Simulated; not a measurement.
**BClH6OSi2: density, localisation and related maps**

The calculation's input:

```
crystal:
  periodic: [false, false, false]
  atoms:
    - {symbol: B, position_ang: [-2.401461, 1.100944, 1.096266]}
    - {symbol: Cl, position_ang: [1.289540, 0.206296, -0.351688]}
    - {symbol: O, position_ang: [-1.249777, 1.595383, 0.592588]}
    - {symbol: Si, position_ang: [-0.414145, 1.292847, -0.838091]}
    - {symbol: Si, position_ang: [-1.660453, -0.004018, -2.349726]}
    - {symbol: H, position_ang: [-3.055332, 0.306585, 0.451195]}
    - {symbol: H, position_ang: [-2.757202, 1.474867, 2.187176]}
    - {symbol: H, position_ang: [0.020405, 2.615036, -1.350543]}
    - {symbol: H, position_ang: [-1.901928, -1.352217, -1.765572]}
    - {symbol: H, position_ang: [-2.959978, 0.653761, -2.670433]}
    - {symbol: H, position_ang: [-0.854029, -0.138310, -3.597459]}
basis:
  gaussian:
    orbitals: def2-SVPD
hamiltonian:
  xc: pbe0
output: {forces: true, orbitals: {seedname: orbitals}}
```

Launched as:

```sh
dft run input.yaml --threads 2 --pin off --max-ram 4350MiB --events-out events.jsonl --progress --plain --runs-dir runs
```

Geometry: B3LYP-D3(BJ)/def2-SVP.

Theory: isolated molecule in a Gaussian basis; Kohn-Sham density functional theory, functional PBE0.

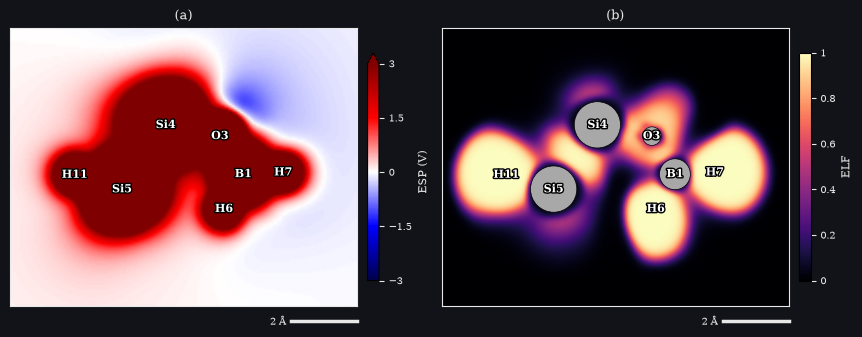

Figure 1. (a) electrostatic potential; (b) electron localisation function on the plane of atoms Si4, Si5 and H11. Grey discs cover the atomic cores in the ELF map.

Interpret the plot.

The plane passes through B, O, Si and H nuclei.
B–O (1.35 Å): the ELF peaks at about 0.90 between the atoms, as expected for a short, strongly polar bond.
Si–O (1.68 Å): the ELF peaks at about 0.90 between the atoms: a polar covalent bond.
Si–Si (2.35 Å): the ELF peaks at about 1 between the atoms; a covalent bond.
B–H (1.21 Å): the ELF climbs to about 1 towards the hydrogen, as it does in any bond to H: a covalent bond by its length.
Si–H (1.49 Å): the ELF climbs to about 1 towards the hydrogen.
The ELF also peaks beside O3, away from the bonds: lone-pair regions.
In this plane, outside the dense part of the molecule, the potential is most negative (−1.1 V) near O3.

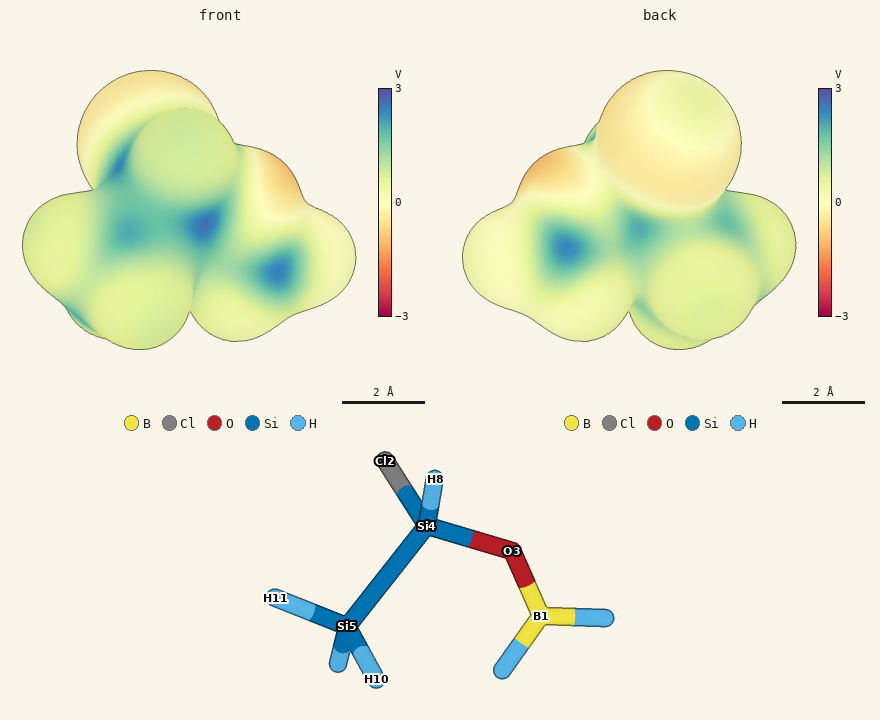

Figure 2. The electrostatic potential painted on the density surface at 0.004 e/bohr³, seen from the front and from behind; red is negative and blue positive. The bare structure is drawn below in the same view.

Where is the surface potential most negative and most positive?

The most negative region (about −1.0 V) lies over O3, the most positive (about +2.4 V) over B1 and Si4. Cl2 shows a σ-hole: about +0.4 V at the tip opposite its bond, against about −0.3 V on its flanks.

How polar is the molecule by this calculation?

Its dipole moment is 1.68 D.

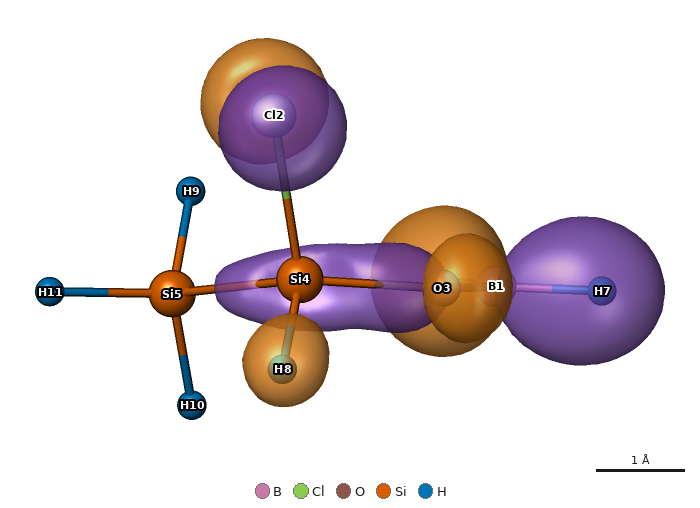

Figure 3. The HOMO−1 at ±0.15 Å⁻³ᐟ² (orange and purple are the two phases), seen from one side.

Where does this orbital lie, and at what energy?

Its weight (Hirshfeld) is mainly on Cl2 (about 20 %), B1 (about 20 %), H6 (about 15 %), H7 (about 15 %), O3 (about 10 %) and Si4 (about 10 %). Its energy is −8.90 eV.

Run time: the run behind this (11 atoms in its input) took 6.6 s of wall time on 2 threads of Intel Xeon Platinum 8488C (Sapphire Rapids). The host was shared, so the time is rough. The program was a development build.
